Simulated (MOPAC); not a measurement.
# Run report: CH$_{5}$FNSi, energy and gradient calculation

System: CH$_{5}$FNSi, multiplicity 2, SMILES [CH2][SiH](N)F.
Method: MNDO, unrestricted, COSMO solvent (MOPAC 23.2.5).

The geometry comes from this level: GFN2-xTB.

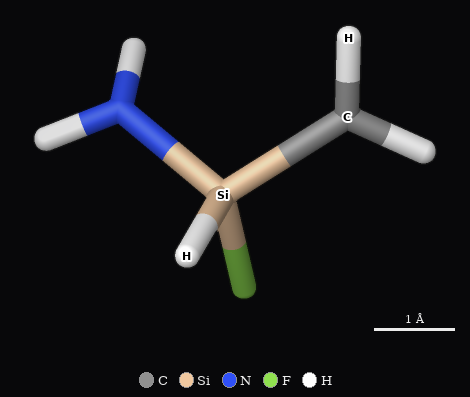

Fig. 1: The input geometry (stick view, seen at a tilt). Bond lengths as drawn: C–H 1.07 to 1.08 Å, C–Si 1.84 Å, F–Si 1.63 Å, H–N 1.01 Å, H–Si 1.46 Å and N–Si 1.72 Å.

The input (run.py):
```python
from ase.calculators.mopac import MOPAC
from ase import Atoms

mol = Atoms(
    ['C', 'Si', 'N', 'F', 'H', 'H', 'H', 'H', 'H'],
    positions=[
        [-0.686640, 1.268870, -0.539890],
        [0.465300, -0.154730, -0.344860],
        [0.168780, -0.893510, 1.176670],
        [0.192570, -1.148390, -1.602070],
        [-1.035780, 1.588880, -1.505090],
        [-0.940720, 1.919390, 0.276600],
        [1.897890, 0.093370, -0.433410],
        [0.711600, -1.695470, 1.450900],
        [-0.773000, -0.978420, 1.521170],
    ],
)
calc = MOPAC(label="job", method="MNDO", task="1SCF GRADIENTS ITRY=50 SHIFT=-5 NSPA=252 EPS=80 THREADS=1 AUX(PRECISION=6) UHF DOUBLET")
mol.calc = calc
energy = mol.get_potential_energy()
print("energy / eV: %.6f" % energy)
print("forces (eV/A):")
for sym, f in zip(mol.get_chemical_symbols(), mol.get_forces()):
    print(f"{sym:2s} {f[0]:10.5f} {f[1]:10.5f} {f[2]:10.5f}")
print("dipole (e A):", mol.get_dipole_moment().round(4))
print("heat of formation (kcal/mol): %.4f" % (calc.get_final_heat_of_formation() / 0.0433641153))
```

Run as:
```bash
export ASE_MOPAC_COMMAND="mopac PREFIX.mop > /dev/null 2>&1"
python run.py
```

What the program printed:
```
energy / eV: -4.345406
forces (eV/A):
C     1.69513   -1.40003    0.18697
Si    0.07385    1.29077   -0.93834
N    -0.23694   -0.61871    0.17505
F    -0.03885    0.12408    0.73445
H    -0.22380    0.06244   -0.21535
H    -0.19172    0.14442    0.21587
H    -1.25242    0.02408    0.15904
H    -0.50220    0.47381   -0.13001
H     0.67695   -0.10088   -0.18767
dipole (e A): [-0.0575  0.1076  0.2257]
heat of formation (kcal/mol): -100.2074
```

Key numbers:

| quantity | value |
| --- | --- |
| outcome | converged |
| total energy | −35.852404 hartree |
| dispersion energy | 0.000000 hartree |
| heat of formation | −100.21 kcal/mol |
| basis functions | 21 |
| largest force | 2.206 eV/Å |
| ⟨S²⟩ | 0.762 |
| dipole moment | 1.23 D |
| hardware | 1 thread of Arm Neoverse N1, 54 GiB of memory available, shared host |
| peak memory | 0.074 GiB |

Remarks:

MOPAC's energies along a path are heats of formation.

Time and hardware: the MOPAC run behind this (9 atoms in its input) took 0.31 s of wall time on one thread of Arm Neoverse N1. The machine was shared with other jobs, which can slow a run.
